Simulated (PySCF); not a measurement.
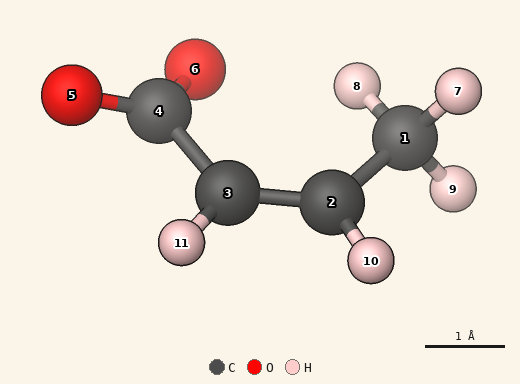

Starting structure of C₄H₅O₂ (charge −1). Style: ball-and-stick. Shown from a free direction.

The start comes from GFN2-xTB.

The calculation used PySCF, PBE0-D3(BJ)/def2-SVP geometry optimisation, gas phase.

```xyz
11

C    -1.4311    0.3451    0.1925
C    -0.5154   -0.7613   -0.2256
C     0.8074   -0.6858   -0.2292
C     1.6957    0.5415    0.0883
O     2.8207    0.4863   -0.4383
O     1.2280    1.4408    0.8077
H    -2.0662    0.6574   -0.6408
H    -0.8211    1.1797    0.5299
H    -2.0832    0.0179    1.0061
H    -1.0167   -1.6791   -0.5483
H     1.3874   -1.5398   -0.5684
```

Q: Predict the outcome.

A: The atom that moves furthest after the best rigid fit is O5 (0.32 Å). By element the largest moves are O 0.32 Å, H 0.11 Å, C 0.08 Å. Among the contacts that change: C2–C3 1.325 → 1.343 Å, C1–H8 1.087 → 1.102 Å, C1–H7 1.093 → 1.106 Å, C3–C4 1.548 → 1.541 Å. Bond angles that change, for instance: C3–C2–H10 120.3° → 117.9°. Over 14 geometry steps the energy falls by 0.041 eV. Largest force component: 0.95 eV/Å at the start, 0.018 eV/Å at the end. The run took about 50 core-seconds on a shared host.

The structure at the end:

```xyz
11

C    -1.4534    0.3358    0.2274
C    -0.5221   -0.7390   -0.2409
C     0.8164   -0.6466   -0.2960
C     1.7260    0.5397    0.0777
O     2.9294    0.3383   -0.1757
O     1.1892    1.5523    0.5823
H    -2.1532    0.6371   -0.5747
H    -0.8404    1.1960    0.5416
H    -2.0787   -0.0151    1.0699
H    -0.9873   -1.6824   -0.5707
H     1.3794   -1.5132   -0.6668
```

The end point in the same view:

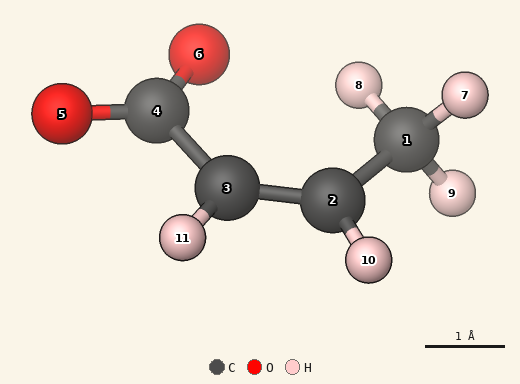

Limits of the set-up: the basis has no diffuse functions, which an anion needs.
